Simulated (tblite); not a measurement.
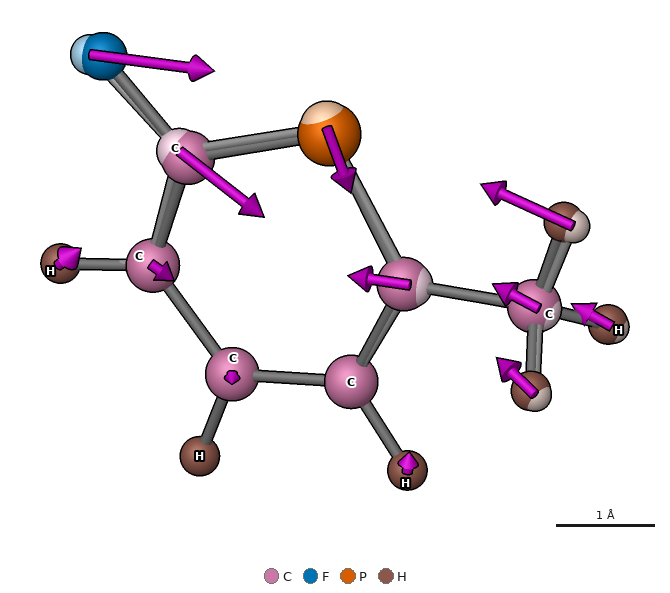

A relaxation of C₆H₆FP. The starting structure is drawn faded, the final one solid; purple arrows show the displacements, magnified 10 times. The two geometries are superimposed by the best rigid fit.

Style: ball-and-stick. Shown at a tilt.

All numbers below come from tblite, GFN2-xTB geometry optimisation, gas phase. 

Question: What happened in the run?

Answer: The atom that moves furthest after the best rigid fit is the F atom (0.14 Å). Largest moves by element: F 0.14 Å, C 0.11 Å, H 0.11 Å, P 0.08 Å. Among the contacts that change: C–P 1.856 → 1.745 Å, C–P 1.815 → 1.740 Å, C–C 1.407 → 1.384 Å, C–H 1.101 → 1.083 Å. Bond angles that change, for instance: C–C–P 120.9° → 124.6°, F–C–P 118.8° → 115.1°, C–C–P 124.2° → 127.9°. Over 25 geometry steps the energy falls by 7.43 kcal/mol. The run took 0.12 s on 1 thread of Arm Neoverse V2, with other jobs on the host.
